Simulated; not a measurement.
# H$_{5}$O$_{2}$ (charge +1): geometry relaxation

System: H$_{5}$O$_{2}$, charge +1.
Method: RHF/STO-3G.

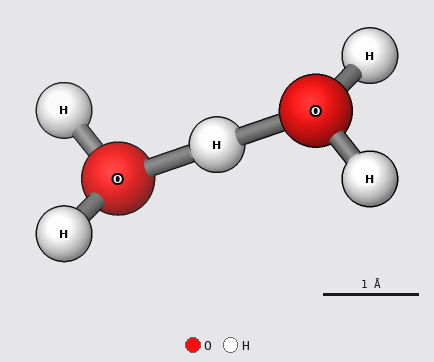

*The input geometry (ball-and-stick view, seen at a tilt).*

Bond lengths as drawn: H–O 0.98 to 1.21 Å.

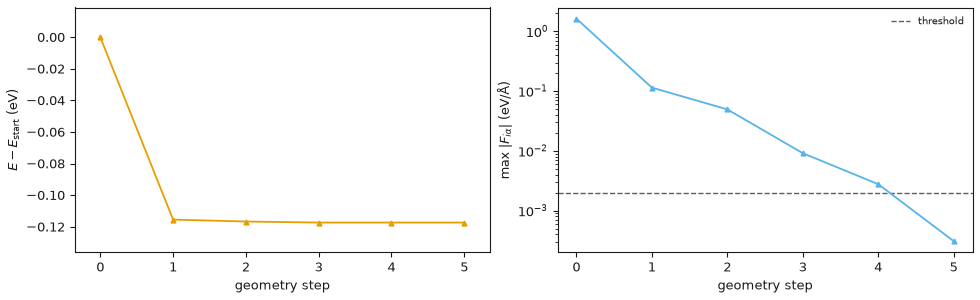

*Progress of the relaxation, step by step (the first geometry is step 0 here and step 1 in the log).*

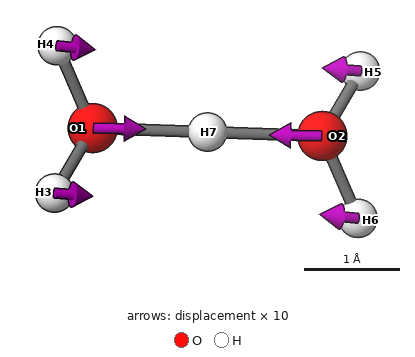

*The starting structure with the displacements as pink arrows, magnified 10 times (ball-and-stick view, seen at a tilt). The two geometries are laid on each other by the best rigid fit.*

The energy falls by 0.117 eV in 5 geometry steps. Largest force component: 1.6 eV/Å at the start, 0.00031 eV/Å at the end. The largest moves after the best rigid fit, 0.057 Å, are those of O1 and O2. By element the largest moves are O 0.057 Å, H 0.045 Å. Among the contacts that change: O1–H7 1.214 → 1.157 Å. (Atoms are counted from 1 in the order of the input.)

The input that produced these results follows, with the program's output.

## The input
```yaml
crystal:
  periodic: [false, false, false]
  atoms:
    - { symbol: O, position_ang: [-0.6481069, -0.9918499, 0.2623203] }
    - { symbol: O, position_ang: [0.64830591, 0.99198675, -0.26217817] }
    - { symbol: H, position_ang: [-0.17042865, -1.6961775, 0.75218825] }
    - { symbol: H, position_ang: [-1.49756107, -0.8348451, 0.72923958] }
    - { symbol: H, position_ang: [0.17043919, 1.69600797, -0.75233004] }
    - { symbol: H, position_ang: [1.49778918, 0.83489996, -0.7290202] }
    - { symbol: H, position_ang: [0.00026234, 0.00021782, 6.027e-05] }
total_charge: 1
basis:
  gaussian: { orbitals: STO-3G }
hamiltonian:
  xc: hf
relax:
  f_tol: 0.002
  max_steps: 150
```

Command:
```bash
dft run input.yaml --threads 2 --pin off --max-ram 5120MiB --backend cpu --events-out ev --progress --plain --runs-dir out
```

## What the program printed
```
The last accepted step is kept in [file] (removed where the run ends without a failure and the disk answers)
Engine: dft, x86_64-unknown-linux-gnu
Functional definition: HF
  exchange = exact_x
  correlation = 0
205 factors; integrals over basis functions are off by at most 9.7e-6 eV
mean field evaluation 1: about -4090.1737 eV, gradient 2.5e1 eV
mean field evaluation 2: about -4090.2213 eV, gradient 2.5e1 eV
mean field evaluation 4: about -4092.2592 eV, gradient 6.6e-1 eV
mean field evaluation 8: about -4092.2602 eV, gradient 1.1e-5 eV
mean field -4092.26024643 eV, -150.3877902228 hartree, gradient 3.5e-5 eV, S^2 0.000000; 0 other end points of the search recorded, 0 dependent functions left out
the calculation of the forces begins
reference -4092.26024643 eV, -150.3877902228 hartree; 10, 10 occupied and 5, 5 virtual orbitals, 205 factors
relax step   1: F+E_penalty+E_count = -4092.26024643 eV  Δ(F+E_penalty+E_count) = +0.000e0 eV  max|allowed force component| = 1.631e0 eV/Å  Δτ_max = 0.0000 Å  (24 SCF iters, accepted)
these checks for a lower state are left out or cut short: starts, cluster_reference, orbital_swaps, neighbouring_geometries, increment
205 factors; integrals over basis functions are off by at most 1.4e-5 eV
mean field evaluation 16: about -4092.3757 eV, gradient 1.4e-5 eV
mean field -4092.37569870 eV, -150.3920330153 hartree, gradient 1.4e-5 eV, S^2 0.000000; 0 other end points of the search recorded, 0 dependent functions left out
the calculation of the forces begins
reference -4092.37569870 eV, -150.3920330153 hartree; 10, 10 occupied and 5, 5 virtual orbitals, 205 factors
relax step   2: F+E_penalty+E_count = -4092.37569870 eV  Δ(F+E_penalty+E_count) = -1.155e-1 eV  max|allowed force component| = 1.142e-1 eV/Å  Δτ_max = 0.0582 Å  (21 SCF iters, accepted)
these checks for a lower state are left out or cut short: starts, cluster_reference, orbital_swaps, neighbouring_geometries, increment
205 factors; integrals over basis functions are off by at most 1.3e-5 eV
mean field -4092.37692850 eV, -150.3920782096 hartree, gradient 1.5e-5 eV, S^2 0.000000; 0 other end points of the search recorded, 0 dependent functions left out
the calculation of the forces begins
reference -4092.37692850 eV, -150.3920782096 hartree; 10, 10 occupied and 5, 5 virtual orbitals, 205 factors
relax step   3: F+E_penalty+E_count = -4092.37692850 eV  Δ(F+E_penalty+E_count) = -1.230e-3 eV  max|allowed force component| = 4.936e-2 eV/Å  Δτ_max = 0.0057 Å  (21 SCF iters, accepted)
these checks for a lower state are left out or cut short: starts, cluster_reference, orbital_swaps, neighbouring_geometries, increment
205 factors; integrals over basis functions are off by at most 1.2e-5 eV
mean field -4092.37757807 eV, -150.3921020808 hartree, gradient 1.4e-5 eV, S^2 0.000000; 0 other end points of the search recorded, 0 dependent functions left out
the calculation of the forces begins
reference -4092.37757807 eV, -150.3921020808 hartree; 10, 10 occupied and 5, 5 virtual orbitals, 205 factors
relax step   4: F+E_penalty+E_count = -4092.37757807 eV  Δ(F+E_penalty+E_count) = -6.496e-4 eV  max|allowed force component| = 9.127e-3 eV/Å  Δτ_max = 0.0082 Å  (21 SCF iters, accepted)
these checks for a lower state are left out or cut short: starts, cluster_reference, orbital_swaps, neighbouring_geometries, increment
205 factors; integrals over basis functions are off by at most 1.2e-5 eV
mean field evaluation 32: about -4092.3097 eV, gradient 2.0e-4 eV
mean field -4092.37758418 eV, -150.3921023056 hartree, gradient 1.5e-5 eV, S^2 0.000000; 0 other end points of the search recorded, 0 dependent functions left out
the calculation of the forces begins
reference -4092.37758418 eV, -150.3921023056 hartree; 10, 10 occupied and 5, 5 virtual orbitals, 205 factors
relax step   5: F+E_penalty+E_count = -4092.37758418 eV  Δ(F+E_penalty+E_count) = -6.117e-6 eV  max|allowed force component| = 2.765e-3 eV/Å  Δτ_max = 0.0006 Å  (22 SCF iters, accepted)
these checks for a lower state are left out or cut short: starts, cluster_reference, orbital_swaps, neighbouring_geometries, increment
205 factors; integrals over basis functions are off by at most 1.2e-5 eV
mean field -4092.37758448 eV, -150.3921023163 hartree, gradient 1.5e-5 eV, S^2 0.000000; 0 other end points of the search recorded, 0 dependent functions left out
the calculation of the forces begins
reference -4092.37758448 eV, -150.3921023163 hartree; 10, 10 occupied and 5, 5 virtual orbitals, 205 factors
relax step   6: F+E_penalty+E_count = -4092.37758448 eV  Δ(F+E_penalty+E_count) = -2.908e-7 eV  max|allowed force component| = 3.075e-4 eV/Å  Δτ_max = 0.0001 Å  (22 SCF iters, accepted)
205 factors; integrals over basis functions are off by at most 1.2e-5 eV
mean field -4092.37758448 eV, -150.3921023163 hartree, gradient 1.5e-5 eV, S^2 0.000000; 1 other end points of the search recorded, 0 dependent functions left out
the calculation of the forces begins
reference -4092.37758448 eV, -150.3921023163 hartree; 10, 10 occupied and 5, 5 virtual orbitals, 205 factors
Total energy: -4092.37758448 eV, -150.3921023163 hartree
Atom 0 at    -0.617160    -0.944320     0.254937 Å, force    -0.000029    -0.000046    -0.000007 eV/Å
Atom 1 at     0.617298     0.944432    -0.254856 Å, force     0.000155     0.000237    -0.000041 eV/Å
Atom 2 at    -0.149201    -1.663221     0.731101 Å, force    -0.000269     0.000208    -0.000010 eV/Å
Atom 3 at    -1.475583    -0.802438     0.708275 Å, force     0.000299    -0.000161    -0.000000 eV/Å
Atom 4 at     0.149385     1.663171    -0.731310 Å, force     0.000290    -0.000207     0.000004 eV/Å
Atom 5 at     1.475874     0.802558    -0.707906 Å, force    -0.000308     0.000181    -0.000006 eV/Å
Atom 6 at     0.000088     0.000058     0.000040 Å, force    -0.000138    -0.000212     0.000059 eV/Å
Dipole moment:     0.000097    -0.000040    -0.000010 e Å
```

## Trajectory as extended XYZ (Å, eV, eV/Å), 6 frames, from step=1 to step=6
```
7
Properties=species:S:1:pos:R:3:forces:R:3 step=1 energy=-4092.26025
O    -0.6481   -0.9919    0.2623    1.0666   1.6306  -0.5086
O     0.6483    0.9920   -0.2622   -1.0662  -1.6291   0.5080
H    -0.1704   -1.6962    0.7522   -0.0152  -0.0152   0.0406
H    -1.4976   -0.8348    0.7292   -0.0083  -0.0196   0.0405
H     0.1704    1.6960   -0.7523    0.0157   0.0150  -0.0403
H     1.4978    0.8349   -0.7290    0.0086   0.0197  -0.0406
H     0.0003    0.0002    0.0001   -0.0011  -0.0013   0.0004
7
Properties=species:S:1:pos:R:3:forces:R:3 step=2 energy=-4092.37570
O    -0.6184   -0.9466    0.2409   -0.0107  -0.0134   0.1135
O     0.6186    0.9468   -0.2407    0.0120   0.0154  -0.1142
H    -0.1433   -1.6530    0.7310   -0.0435   0.0065  -0.0340
H    -1.4687   -0.7928    0.7082    0.0245  -0.0376  -0.0328
H     0.1434    1.6529   -0.7312    0.0439  -0.0065   0.0340
H     1.4690    0.7929   -0.7079   -0.0247   0.0380   0.0328
H     0.0002    0.0002    0.0001   -0.0016  -0.0024   0.0007
7
Properties=species:S:1:pos:R:3:forces:R:3 step=3 energy=-4092.37693
O    -0.6185   -0.9466    0.2466    0.0194   0.0311   0.0490
O     0.6187    0.9468   -0.2465   -0.0185  -0.0298  -0.0494
H    -0.1463   -1.6577    0.7315   -0.0177  -0.0039  -0.0158
H    -1.4717   -0.7975    0.7087    0.0040  -0.0180  -0.0154
H     0.1464    1.6576   -0.7317    0.0180   0.0039   0.0157
H     1.4720    0.7976   -0.7084   -0.0041   0.0182   0.0153
H     0.0002    0.0001    0.0001   -0.0011  -0.0016   0.0005
7
Properties=species:S:1:pos:R:3:forces:R:3 step=4 energy=-4092.37758
O    -0.6173   -0.9446    0.2544    0.0010   0.0018   0.0090
O     0.6175    0.9447   -0.2543   -0.0007  -0.0014  -0.0091
H    -0.1491   -1.6631    0.7313   -0.0042   0.0059  -0.0050
H    -1.4755   -0.8023    0.7084    0.0072  -0.0015  -0.0048
H     0.1493    1.6631   -0.7315    0.0043  -0.0059   0.0050
H     1.4758    0.8024   -0.7081   -0.0073   0.0015   0.0048
H     0.0001    0.0001    0.0000   -0.0004  -0.0006   0.0002
7
Properties=species:S:1:pos:R:3:forces:R:3 step=5 energy=-4092.37758
O    -0.6172   -0.9443    0.2549    0.0013   0.0019  -0.0024
O     0.6173    0.9444   -0.2548   -0.0011  -0.0017   0.0024
H    -0.1492   -1.6632    0.7311    0.0017  -0.0022   0.0012
H    -1.4755   -0.8025    0.7083   -0.0028   0.0007   0.0012
H     0.1494    1.6631   -0.7313   -0.0017   0.0022  -0.0012
H     1.4758    0.8026   -0.7079    0.0028  -0.0007  -0.0012
H     0.0001    0.0001    0.0000   -0.0002  -0.0003   0.0001
7
Properties=species:S:1:pos:R:3:forces:R:3 step=6 energy=-4092.37758
O    -0.6172   -0.9443    0.2549    0.0000   0.0000   0.0000
O     0.6173    0.9444   -0.2549    0.0002   0.0002   0.0000
H    -0.1492   -1.6632    0.7311   -0.0003   0.0002   0.0000
H    -1.4756   -0.8024    0.7083    0.0003  -0.0002   0.0000
H     0.1494    1.6632   -0.7313    0.0003  -0.0002   0.0000
H     1.4759    0.8026   -0.7079   -0.0003   0.0002   0.0000
H     0.0001    0.0001    0.0000   -0.0001  -0.0002   0.0001
```

## Key numbers

- outcome: converged
- total energy: −4092.3776 eV
- SCF solution under orbital rotations: stable
- largest force (length of the vector) at the end: under 0.001 eV/Å
- hardware: 2 threads of Intel Xeon @ 2.50GHz (Skylake/Cascade Lake), 189 GiB of memory available, shared host
- wall time: 2.8 s (CPU time 2.5 s)
- peak memory: 0.082 GiB
